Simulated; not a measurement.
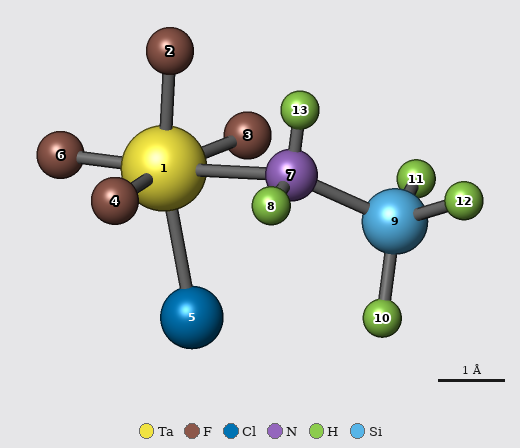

The starting structure (ball-and-stick view, seen at a tilt; atoms are numbered from 1 in the order of the input). Sticks mark near contacts. Bond lengths as drawn: Cl–Ta 2.36 Å, F–Ta 1.88 to 1.91 Å, H–N 1.03 Å, H–Si 1.49 to 1.50 Å, N–Si 1.83 Å and N–Ta 2.37 Å.

# TaSiNH$_{5}$ClF$_{4}$: molecular dynamics (part 1 of 3)

TaSiNH$_{5}$ClF$_{4}$, computed with RKS PBE/def2-SVP.

It belongs to a series of runs on one base structure; here: dynamics from the highest image of the converged band. Figures and captions count atoms from 1; the log counts them from 0 in places.

The input
```yaml
crystal:
  periodic: [false, false, false]
  atoms:
    - { symbol: Ta, position_ang: [0.006091, 0.029879, -0.096467] }
    - { symbol: F, position_ang: [1.892417, -0.239016, 0.019007] }
    - { symbol: F, position_ang: [0.131449, 1.054126, 1.502258] }
    - { symbol: F, position_ang: [0.126723, -0.457317, -1.936458] }
    - { symbol: Cl, position_ang: [-2.144167, 0.924994, -0.494017] }
    - { symbol: F, position_ang: [-0.502969, -1.625853, 0.626103] }
    - { symbol: "N", position_ang: [0.815763, 2.044238, -1.041035] }
    - { symbol: H, position_ang: [0.702361, 1.917266, -2.060134] }
    - { symbol: Si, position_ang: [0.220088, 3.694621, -0.530198] }
    - { symbol: H, position_ang: [-1.179056, 3.833709, -1.032424] }
    - { symbol: H, position_ang: [0.317302, 3.762478, 0.957797] }
    - { symbol: H, position_ang: [1.113549, 4.722727, -1.166063] }
    - { symbol: H, position_ang: [1.83335, 1.96525, -0.874471] }
basis:
  gaussian: { orbitals: def2-SVP }
hamiltonian:
  xc: pbe
md:
  timestep: 0.5
  n_steps: 200
  ensemble: nve
  temperature: 100.0
  initial_velocities: maxwell_boltzmann
  seed: 11849
```

Run as:
```bash
dft run input.yaml --threads 4 --pin off --max-ram 5120MiB --backend cpu --events-out ev --progress --plain --runs-dir out
```

The program's output
```
Engine: dft, aarch64-unknown-linux-gnu
Functional definition: PBE
  parameter kappa = 0.804
  parameter beta = 0.06672455060314922
  exchange = pbe_x(kappa = kappa, mu = beta*pi^2/3)
  correlation = pbe_c(beta = beta)
1749 factors; their error is unknown
mean field evaluation 1: about -34352.5001 eV, gradient 8.5e1 eV
mean field evaluation 2: about -34237.7434 eV, gradient 2.7e2 eV
mean field evaluation 4: about -34364.3689 eV, gradient 2.2e1 eV
mean field evaluation 8: about -34365.2405 eV, gradient 2.3e-1 eV
mean field evaluation 16: about -34365.1237 eV, gradient 2.2e-3 eV
mean field -34365.12368990 eV, -1262.8950020865 hartree, gradient 1.9e-5 eV, S^2 0.000000; 0 other end points of the search recorded, 0 dependent functions left out
the calculation of the forces begins
reference -34365.12375861 eV, -1262.8950046113 hartree; 46, 46 occupied and 117, 117 virtual orbitals, 1749 factors
md step     0: t =     0.00 fs  T =   100.0 K  F+E_penalty+E_count = -34365.12368990 eV  E_kin = 0.142186 eV  conserved = -34364.98150390 eV  (34 SCF iters)
these checks for a lower state are left out or cut short: starts, cluster_reference, orbital_swaps, neighbouring_geometries, increment
1749 factors; their error is unknown
mean field -34365.12038510 eV, -1262.8948806371 hartree, gradient 8.1e-6 eV, S^2 0.000000; 0 other end points of the search recorded, 0 dependent functions left out
the calculation of the forces begins
reference -34365.12045383 eV, -1262.8948831630 hartree; 46, 46 occupied and 117, 117 virtual orbitals, 1749 factors
md step     1: t =     0.50 fs  T =    97.7 K  F+E_penalty+E_count = -34365.12038510 eV  E_kin = 0.138928 eV  conserved = -34364.98145714 eV  (34 SCF iters)
[... from here on the SCF iterations and repeated set-up lines of each step are left out, up to the last step ...]
md step     2: t =     1.00 fs  T =    91.4 K  F+E_penalty+E_count = -34365.11127744 eV  E_kin = 0.130003 eV  conserved = -34364.98127473 eV  (34 SCF iters)
md step     3: t =     1.50 fs  T =    83.2 K  F+E_penalty+E_count = -34365.09929599 eV  E_kin = 0.118273 eV  conserved = -34364.98102266 eV  (34 SCF iters)
md step     4: t =     2.00 fs  T =    75.7 K  F+E_penalty+E_count = -34365.08840395 eV  E_kin = 0.107594 eV  conserved = -34364.98081014 eV  (34 SCF iters)
md step     5: t =     2.50 fs  T =    71.2 K  F+E_penalty+E_count = -34365.08191180 eV  E_kin = 0.101177 eV  conserved = -34364.98073507 eV  (34 SCF iters)
md step     6: t =     3.00 fs  T =    70.5 K  F+E_penalty+E_count = -34365.08100722 eV  E_kin = 0.100187 eV  conserved = -34364.98082052 eV  (34 SCF iters)
md step     7: t =     3.50 fs  T =    72.7 K  F+E_penalty+E_count = -34365.08438937 eV  E_kin = 0.103383 eV  conserved = -34364.98100656 eV  (34 SCF iters)
md step     8: t =     4.00 fs  T =    75.9 K  F+E_penalty+E_count = -34365.08917203 eV  E_kin = 0.107980 eV  conserved = -34364.98119236 eV  (34 SCF iters)
md step     9: t =     4.50 fs  T =    78.2 K  F+E_penalty+E_count = -34365.09241753 eV  E_kin = 0.111120 eV  conserved = -34364.98129763 eV  (34 SCF iters)
md step    10: t =     5.00 fs  T =    78.1 K  F+E_penalty+E_count = -34365.09239334 eV  E_kin = 0.111098 eV  conserved = -34364.98129516 eV  (34 SCF iters)
md step    11: t =     5.50 fs  T =    75.8 K  F+E_penalty+E_count = -34365.08903628 eV  E_kin = 0.107830 eV  conserved = -34364.98120651 eV  (34 SCF iters)
md step    12: t =     6.00 fs  T =    72.1 K  F+E_penalty+E_count = -34365.08365229 eV  E_kin = 0.102573 eV  conserved = -34364.98107901 eV  (33 SCF iters)
md step    13: t =     6.50 fs  T =    68.4 K  F+E_penalty+E_count = -34365.07818277 eV  E_kin = 0.097217 eV  conserved = -34364.98096546 eV  (34 SCF iters)
md step    14: t =     7.00 fs  T =    65.7 K  F+E_penalty+E_count = -34365.07438028 eV  E_kin = 0.093475 eV  conserved = -34364.98090530 eV  (34 SCF iters)
md step    15: t =     7.50 fs  T =    64.9 K  F+E_penalty+E_count = -34365.07316270 eV  E_kin = 0.092243 eV  conserved = -34364.98091972 eV  (34 SCF iters)
md step    16: t =     8.00 fs  T =    65.6 K  F+E_penalty+E_count = -34365.07428606 eV  E_kin = 0.093282 eV  conserved = -34364.98100378 eV  (34 SCF iters)
md step    17: t =     8.50 fs  T =    67.0 K  F+E_penalty+E_count = -34365.07642103 eV  E_kin = 0.095291 eV  conserved = -34364.98112976 eV  (34 SCF iters)
md step    18: t =     9.00 fs  T =    67.8 K  F+E_penalty+E_count = -34365.07761103 eV  E_kin = 0.096362 eV  conserved = -34364.98124947 eV  (34 SCF iters)
md step    19: t =     9.50 fs  T =    66.6 K  F+E_penalty+E_count = -34365.07602965 eV  E_kin = 0.094721 eV  conserved = -34364.98130902 eV  (34 SCF iters)
md step    20: t =    10.00 fs  T =    63.0 K  F+E_penalty+E_count = -34365.07083221 eV  E_kin = 0.089567 eV  conserved = -34364.98126550 eV  (35 SCF iters)
md step    21: t =    10.50 fs  T =    57.5 K  F+E_penalty+E_count = -34365.06280144 eV  E_kin = 0.081689 eV  conserved = -34364.98111256 eV  (35 SCF iters)
md step    22: t =    11.00 fs  T =    51.7 K  F+E_penalty+E_count = -34365.05440124 eV  E_kin = 0.073502 eV  conserved = -34364.98089950 eV  (35 SCF iters)
md step    23: t =    11.50 fs  T =    48.0 K  F+E_penalty+E_count = -34365.04897583 eV  E_kin = 0.068253 eV  conserved = -34364.98072267 eV  (34 SCF iters)
md step    24: t =    12.00 fs  T =    48.2 K  F+E_penalty+E_count = -34365.04926060 eV  E_kin = 0.068582 eV  conserved = -34364.98067827 eV  (34 SCF iters)
md step    25: t =    12.50 fs  T =    52.8 K  F+E_penalty+E_count = -34365.05592820 eV  E_kin = 0.075127 eV  conserved = -34364.98080091 eV  (34 SCF iters)
md step    26: t =    13.00 fs  T =    60.5 K  F+E_penalty+E_count = -34365.06707396 eV  E_kin = 0.086036 eV  conserved = -34364.98103759 eV  (34 SCF iters)
md step    27: t =    13.50 fs  T =    68.7 K  F+E_penalty+E_count = -34365.07901623 eV  E_kin = 0.097735 eV  conserved = -34364.98128128 eV  (34 SCF iters)
md step    28: t =    14.00 fs  T =    74.9 K  F+E_penalty+E_count = -34365.08792323 eV  E_kin = 0.106490 eV  conserved = -34364.98143367 eV  (34 SCF iters)
md step    29: t =    14.50 fs  T =    77.3 K  F+E_penalty+E_count = -34365.09133257 eV  E_kin = 0.109881 eV  conserved = -34364.98145161 eV  (34 SCF iters)
md step    30: t =    15.00 fs  T =    75.6 K  F+E_penalty+E_count = -34365.08887256 eV  E_kin = 0.107524 eV  conserved = -34364.98134849 eV  (34 SCF iters)
md step    31: t =    15.50 fs  T =    71.0 K  F+E_penalty+E_count = -34365.08208794 eV  E_kin = 0.100913 eV  conserved = -34364.98117541 eV  (34 SCF iters)
md step    32: t =    16.00 fs  T =    65.2 K  F+E_penalty+E_count = -34365.07366089 eV  E_kin = 0.092666 eV  conserved = -34364.98099445 eV  (34 SCF iters)
md step    33: t =    16.50 fs  T =    60.2 K  F+E_penalty+E_count = -34365.06642987 eV  E_kin = 0.085569 eV  conserved = -34364.98086041 eV  (34 SCF iters)
md step    34: t =    17.00 fs  T =    57.5 K  F+E_penalty+E_count = -34365.06251752 eV  E_kin = 0.081710 eV  conserved = -34364.98080782 eV  (34 SCF iters)
md step    35: t =    17.50 fs  T =    57.6 K  F+E_penalty+E_count = -34365.06276731 eV  E_kin = 0.081921 eV  conserved = -34364.98084611 eV  (34 SCF iters)
md step    36: t =    18.00 fs  T =    60.2 K  F+E_penalty+E_count = -34365.06658237 eV  E_kin = 0.085622 eV  conserved = -34364.98096043 eV  (34 SCF iters)
md step    37: t =    18.50 fs  T =    64.0 K  F+E_penalty+E_count = -34365.07217824 eV  E_kin = 0.091066 eV  conserved = -34364.98111242 eV  (34 SCF iters)
md step    38: t =    19.00 fs  T =    67.5 K  F+E_penalty+E_count = -34365.07720505 eV  E_kin = 0.095957 eV  conserved = -34364.98124786 eV  (34 SCF iters)
md step    39: t =    19.50 fs  T =    69.1 K  F+E_penalty+E_count = -34365.07960788 eV  E_kin = 0.098297 eV  conserved = -34364.98131135 eV  (34 SCF iters)
md step    40: t =    20.00 fs  T =    68.4 K  F+E_penalty+E_count = -34365.07848252 eV  E_kin = 0.097213 eV  conserved = -34364.98126913 eV  (34 SCF iters)
md step    41: t =    20.50 fs  T =    65.7 K  F+E_penalty+E_count = -34365.07456438 eV  E_kin = 0.093430 eV  conserved = -34364.98113428 eV  (35 SCF iters)
md step    42: t =    21.00 fs  T =    62.6 K  F+E_penalty+E_count = -34365.06998347 eV  E_kin = 0.089010 eV  conserved = -34364.98097389 eV  (34 SCF iters)
md step    43: t =    21.50 fs  T =    60.7 K  F+E_penalty+E_count = -34365.06720837 eV  E_kin = 0.086326 eV  conserved = -34364.98088191 eV  (34 SCF iters)
md step    44: t =    22.00 fs  T =    61.0 K  F+E_penalty+E_count = -34365.06763228 eV  E_kin = 0.086714 eV  conserved = -34364.98091861 eV  (34 SCF iters)
md step    45: t =    22.50 fs  T =    63.0 K  F+E_penalty+E_count = -34365.07066830 eV  E_kin = 0.089600 eV  conserved = -34364.98106784 eV  (34 SCF iters)
md step    46: t =    23.00 fs  T =    65.2 K  F+E_penalty+E_count = -34365.07399086 eV  E_kin = 0.092742 eV  conserved = -34364.98124847 eV  (34 SCF iters)
md step    47: t =    23.50 fs  T =    65.7 K  F+E_penalty+E_count = -34365.07478017 eV  E_kin = 0.093417 eV  conserved = -34364.98136319 eV  (34 SCF iters)
md step    48: t =    24.00 fs  T =    63.2 K  F+E_penalty+E_count = -34365.07119121 eV  E_kin = 0.089833 eV  conserved = -34364.98135779 eV  (34 SCF iters)
md step    49: t =    24.50 fs  T =    57.7 K  F+E_penalty+E_count = -34365.06321872 eV  E_kin = 0.081981 eV  conserved = -34364.98123767 eV  (34 SCF iters)
md step    50: t =    25.00 fs  T =    50.4 K  F+E_penalty+E_count = -34365.05265711 eV  E_kin = 0.071605 eV  conserved = -34364.98105231 eV  (34 SCF iters)
md step    51: t =    25.50 fs  T =    43.2 K  F+E_penalty+E_count = -34365.04235333 eV  E_kin = 0.061485 eV  conserved = -34364.98086827 eV  (34 SCF iters)
md step    52: t =    26.00 fs  T =    38.3 K  F+E_penalty+E_count = -34365.03516987 eV  E_kin = 0.054426 eV  conserved = -34364.98074425 eV  (34 SCF iters)
md step    53: t =    26.50 fs  T =    36.8 K  F+E_penalty+E_count = -34365.03304952 eV  E_kin = 0.052333 eV  conserved = -34364.98071623 eV  (34 SCF iters)
md step    54: t =    27.00 fs  T =    39.1 K  F+E_penalty+E_count = -34365.03643401 eV  E_kin = 0.055643 eV  conserved = -34364.98079128 eV  (34 SCF iters)
md step    55: t =    27.50 fs  T =    44.4 K  F+E_penalty+E_count = -34365.04414441 eV  E_kin = 0.063196 eV  conserved = -34364.98094832 eV  (34 SCF iters)
md step    56: t =    28.00 fs  T =    51.0 K  F+E_penalty+E_count = -34365.05371473 eV  E_kin = 0.072570 eV  conserved = -34364.98114436 eV  (34 SCF iters)
md step    57: t =    28.50 fs  T =    56.8 K  F+E_penalty+E_count = -34365.06208700 eV  E_kin = 0.080765 eV  conserved = -34364.98132211 eV  (33 SCF iters)
md step    58: t =    29.00 fs  T =    59.9 K  F+E_penalty+E_count = -34365.06652729 eV  E_kin = 0.085106 eV  conserved = -34364.98142173 eV  (34 SCF iters)
md step    59: t =    29.50 fs  T =    59.2 K  F+E_penalty+E_count = -34365.06555756 eV  E_kin = 0.084156 eV  conserved = -34364.98140169 eV  (34 SCF iters)
md step    60: t =    30.00 fs  T =    55.1 K  F+E_penalty+E_count = -34365.05959137 eV  E_kin = 0.078332 eV  conserved = -34364.98125929 eV  (34 SCF iters)
md step    61: t =    30.50 fs  T =    49.1 K  F+E_penalty+E_count = -34365.05092546 eV  E_kin = 0.069877 eV  conserved = -34364.98104847 eV  (33 SCF iters)
md step    62: t =    31.00 fs  T =    43.6 K  F+E_penalty+E_count = -34365.04287318 eV  E_kin = 0.062008 eV  conserved = -34364.98086519 eV  (35 SCF iters)
md step    63: t =    31.50 fs  T =    40.4 K  F+E_penalty+E_count = -34365.03828715 eV  E_kin = 0.057489 eV  conserved = -34364.98079785 eV  (34 SCF iters)
md step    64: t =    32.00 fs  T =    40.3 K  F+E_penalty+E_count = -34365.03822325 eV  E_kin = 0.057351 eV  conserved = -34364.98087235 eV  (34 SCF iters)
md step    65: t =    32.50 fs  T =    42.6 K  F+E_penalty+E_count = -34365.04155909 eV  E_kin = 0.060524 eV  conserved = -34364.98103465 eV  (33 SCF iters)
md step    66: t =    33.00 fs  T =    45.4 K  F+E_penalty+E_count = -34365.04579622 eV  E_kin = 0.064605 eV  conserved = -34364.98119089 eV  (34 SCF iters)
md step    67: t =    33.50 fs  T =    47.3 K  F+E_penalty+E_count = -34365.04847574 eV  E_kin = 0.067209 eV  conserved = -34364.98126708 eV  (34 SCF iters)
md step    68: t =    34.00 fs  T =    47.2 K  F+E_penalty+E_count = -34365.04833660 eV  E_kin = 0.067095 eV  conserved = -34364.98124144 eV  (34 SCF iters)
md step    69: t =    34.50 fs  T =    45.4 K  F+E_penalty+E_count = -34365.04568989 eV  E_kin = 0.064548 eV  conserved = -34364.98114154 eV  (34 SCF iters)
md step    70: t =    35.00 fs  T =    42.9 K  F+E_penalty+E_count = -34365.04202408 eV  E_kin = 0.061004 eV  conserved = -34364.98102008 eV  (34 SCF iters)
md step    71: t =    35.50 fs  T =    41.0 K  F+E_penalty+E_count = -34365.03919741 eV  E_kin = 0.058268 eV  conserved = -34364.98092902 eV  (34 SCF iters)
md step    72: t =    36.00 fs  T =    40.6 K  F+E_penalty+E_count = -34365.03861851 eV  E_kin = 0.057717 eV  conserved = -34364.98090170 eV  (34 SCF iters)
md step    73: t =    36.50 fs  T =    42.0 K  F+E_penalty+E_count = -34365.04069912 eV  E_kin = 0.059751 eV  conserved = -34364.98094848 eV  (34 SCF iters)
md step    74: t =    37.00 fs  T =    44.8 K  F+E_penalty+E_count = -34365.04469061 eV  E_kin = 0.063636 eV  conserved = -34364.98105422 eV  (34 SCF iters)
md step    75: t =    37.50 fs  T =    47.6 K  F+E_penalty+E_count = -34365.04891004 eV  E_kin = 0.067722 eV  conserved = -34364.98118789 eV  (34 SCF iters)
md step    76: t =    38.00 fs  T =    49.2 K  F+E_penalty+E_count = -34365.05125604 eV  E_kin = 0.069950 eV  conserved = -34364.98130606 eV  (34 SCF iters)
md step    77: t =    38.50 fs  T =    48.2 K  F+E_penalty+E_count = -34365.04991038 eV  E_kin = 0.068549 eV  conserved = -34364.98136135 eV  (34 SCF iters)
md step    78: t =    39.00 fs  T =    44.1 K  F+E_penalty+E_count = -34365.04407844 eV  E_kin = 0.062761 eV  conserved = -34364.98131736 eV  (34 SCF iters)
md step    79: t =    39.50 fs  T =    37.5 K  F+E_penalty+E_count = -34365.03454558 eV  E_kin = 0.053379 eV  conserved = -34364.98116669 eV  (34 SCF iters)
md step    80: t =    40.00 fs  T =    30.1 K  F+E_penalty+E_count = -34365.02375121 eV  E_kin = 0.042801 eV  conserved = -34364.98094989 eV  (34 SCF iters)
md step    81: t =    40.50 fs  T =    24.2 K  F+E_penalty+E_count = -34365.01511686 eV  E_kin = 0.034363 eV  conserved = -34364.98075363 eV  (34 SCF iters)
md step    82: t =    41.00 fs  T =    21.8 K  F+E_penalty+E_count = -34365.01169385 eV  E_kin = 0.031020 eV  conserved = -34364.98067361 eV  (35 SCF iters)
md step    83: t =    41.50 fs  T =    23.9 K  F+E_penalty+E_count = -34365.01471268 eV  E_kin = 0.033957 eV  conserved = -34364.98075597 eV  (34 SCF iters)
md step    84: t =    42.00 fs  T =    29.5 K  F+E_penalty+E_count = -34365.02289448 eV  E_kin = 0.041931 eV  conserved = -34364.98096391 eV  (35 SCF iters)
md step    85: t =    42.50 fs  T =    36.4 K  F+E_penalty+E_count = -34365.03301303 eV  E_kin = 0.051814 eV  conserved = -34364.98119895 eV  (35 SCF iters)
md step    86: t =    43.00 fs  T =    42.2 K  F+E_penalty+E_count = -34365.04138870 eV  E_kin = 0.060028 eV  conserved = -34364.98136082 eV  (35 SCF iters)
md step    87: t =    43.50 fs  T =    45.0 K  F+E_penalty+E_count = -34365.04543513 eV  E_kin = 0.064038 eV  conserved = -34364.98139728 eV  (35 SCF iters)
md step    88: t =    44.00 fs  T =    44.4 K  F+E_penalty+E_count = -34365.04449669 eV  E_kin = 0.063181 eV  conserved = -34364.98131610 eV  (35 SCF iters)
md step    89: t =    44.50 fs  T =    41.2 K  F+E_penalty+E_count = -34365.03976176 eV  E_kin = 0.058593 eV  conserved = -34364.98116827 eV  (35 SCF iters)
md step    90: t =    45.00 fs  T =    36.9 K  F+E_penalty+E_count = -34365.03350742 eV  E_kin = 0.052492 eV  conserved = -34364.98101529 eV  (34 SCF iters)
md step    91: t =    45.50 fs  T =    33.2 K  F+E_penalty+E_count = -34365.02813194 eV  E_kin = 0.047224 eV  conserved = -34364.98090761 eV  (34 SCF iters)
md step    92: t =    46.00 fs  T =    31.3 K  F+E_penalty+E_count = -34365.02534634 eV  E_kin = 0.044475 eV  conserved = -34364.98087167 eV  (34 SCF iters)
md step    93: t =    46.50 fs  T =    31.5 K  F+E_penalty+E_count = -34365.02573786 eV  E_kin = 0.044828 eV  conserved = -34364.98090936 eV  (34 SCF iters)
md step    94: t =    47.00 fs  T =    33.6 K  F+E_penalty+E_count = -34365.02873793 eV  E_kin = 0.047738 eV  conserved = -34364.98100002 eV  (34 SCF iters)
md step    95: t =    47.50 fs  T =    36.4 K  F+E_penalty+E_count = -34365.03293524 eV  E_kin = 0.051824 eV  conserved = -34364.98111094 eV  (34 SCF iters)
md step    96: t =    48.00 fs  T =    39.0 K  F+E_penalty+E_count = -34365.03661547 eV  E_kin = 0.055414 eV  conserved = -34364.98120142 eV  (34 SCF iters)
md step    97: t =    48.50 fs  T =    40.2 K  F+E_penalty+E_count = -34365.03842315 eV  E_kin = 0.057193 eV  conserved = -34364.98123017 eV  (34 SCF iters)
md step    98: t =    49.00 fs  T =    40.0 K  F+E_penalty+E_count = -34365.03798917 eV  E_kin = 0.056815 eV  conserved = -34364.98117460 eV  (34 SCF iters)
md step    99: t =    49.50 fs  T =    38.8 K  F+E_penalty+E_count = -34365.03625425 eV  E_kin = 0.055205 eV  conserved = -34364.98104955 eV  (34 SCF iters)
md step   100: t =    50.00 fs  T =    38.2 K  F+E_penalty+E_count = -34365.03519828 eV  E_kin = 0.054283 eV  conserved = -34364.98091569 eV  (34 SCF iters)
md step   101: t =    50.50 fs  T =    39.4 K  F+E_penalty+E_count = -34365.03688418 eV  E_kin = 0.056029 eV  conserved = -34364.98085540 eV  (34 SCF iters)
md step   102: t =    51.00 fs  T =    43.1 K  F+E_penalty+E_count = -34365.04220196 eV  E_kin = 0.061279 eV  conserved = -34364.98092306 eV  (34 SCF iters)
md step   103: t =    51.50 fs  T =    48.5 K  F+E_penalty+E_count = -34365.05007611 eV  E_kin = 0.068977 eV  conserved = -34364.98109950 eV  (35 SCF iters)
md step   104: t =    52.00 fs  T =    53.8 K  F+E_penalty+E_count = -34365.05776013 eV  E_kin = 0.076460 eV  conserved = -34364.98130049 eV  (34 SCF iters)
md step   105: t =    52.50 fs  T =    56.7 K  F+E_penalty+E_count = -34365.06211288 eV  E_kin = 0.080685 eV  conserved = -34364.98142739 eV  (34 SCF iters)
```

The PBE/def2-SVP dynamics run behind this (13 atoms in its input) took 12 min on 4 threads of Arm Neoverse V1, with a peak memory of 0.27 GiB. The host was shared, so the time is rough. The program was a development build.
